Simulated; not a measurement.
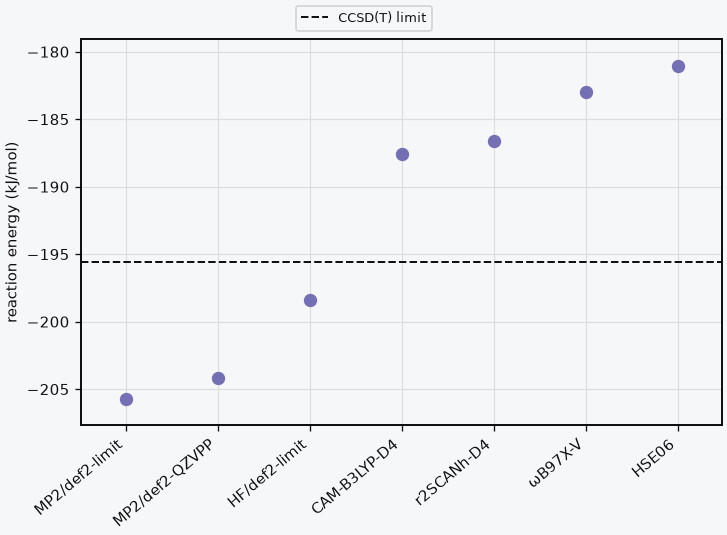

Electronic reaction energy of CH₄F₂Si (FC(F)[SiH3]) → CH₄F₂Si (FC[SiH2]F) (SMILES in brackets) at several levels (functionals in def2-TZVPP unless a basis is named), isolated molecules at PBE0-D4 triple-zeta geometries, minima by their frequencies, no zero-point or thermal terms. The line is frozen-core CCSD(T) at the basis limit (MP2 extrapolated from triple and quadruple zeta, plus CCSD(T) less MP2 in a smaller set). No dispersion term is added to HSE06. The distance of MP2/def2-QZVPP to the limit includes basis error. The limit lies 5.7 kJ/mol from CCSD(T)/def2-TZVPP, so the line itself is uncertain by a part of that.

Q: Which level comes closest to the line (CCSD(T) limit), and which misses most?

A: Closest HF/def2-limit (−198.4 kJ/mol), against −195.6 kJ/mol; farthest HSE06 (−181.0 kJ/mol).

Q: Give the values.

A:
| level | kJ/mol | less CCSD(T) limit |
| --- | --- | --- |
| MP2/def2-limit | −205.7 | −10.2 |
| MP2/def2-QZVPP | −204.2 | −8.6 |
| HF/def2-limit | −198.4 | −2.9 |
| CAM-B3LYP-D4 | −187.5 | 8.0 |
| r2SCANh-D4 | −186.6 | 8.9 |
| ωB97X-V | −183.0 | 12.6 |
| HSE06 | −181.0 | 14.5 |
| CCSD(T) limit | −195.6 | 0.0 |

Caveats: one conformer of each flexible molecule.
